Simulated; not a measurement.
# Transmission over the surface Brillouin zone: Fe(100) / 1 x (1 Ir(100), 1 Fe(100)) / Fe(100)

Electrons pass Fe(100) / 1 x (1 Ir(100), 1 Fe(100)) / Fe(100) along the stacking direction (PBE). Each point is one wave vector in the plane, which is kept on the way through; each spin is counted by itself, at 0.01 eV from the Fermi level. The mesh has 26 × 26 points. All parts share one lattice in the plane, so those that would have another are stretched or squeezed there. The atoms stand where they were built, without relaxation. Spin–orbit coupling is left out.

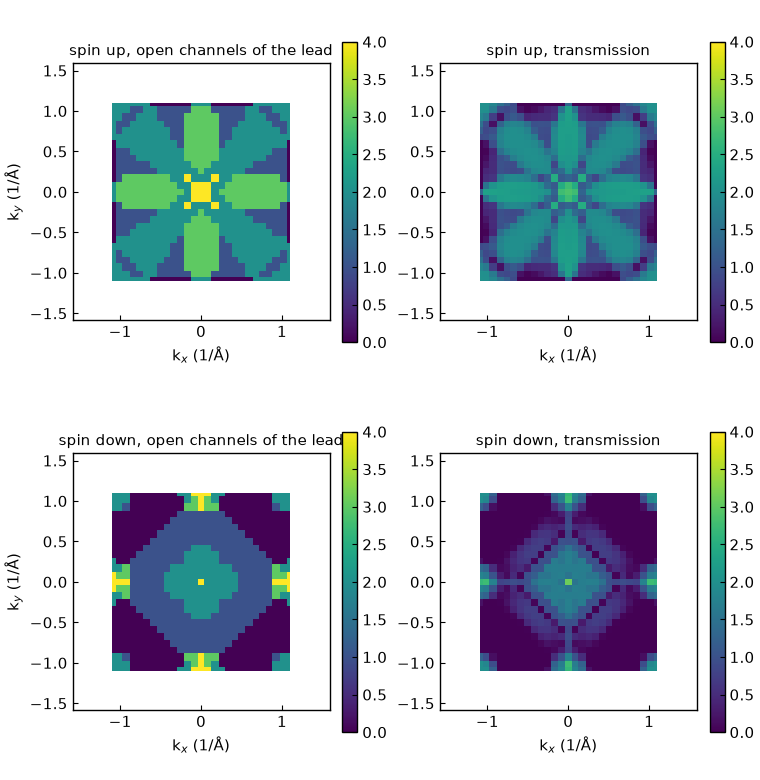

Averaged over the zone for spin up the lead offers 1.97 channels a cell and 1.4 pass, 71 %. Over 4 % of the zone the lead has no channel at this energy, so nothing can pass there. Averaged over the zone for spin down the lead offers 0.91 channels a cell and 0.50 passes, 55 %. Over 40 % of the zone the lead has no channel at this energy, so nothing can pass there.

Unless a measurement is named, the values are calculated.

Run time: 9.2 min on 4 threads of Arm Neoverse V2, shared host (SCF and transmission, PBE, spin-polarised, Fe13Ir, 14 atoms, k-mesh 13×13×2, cutoff 420 eV).
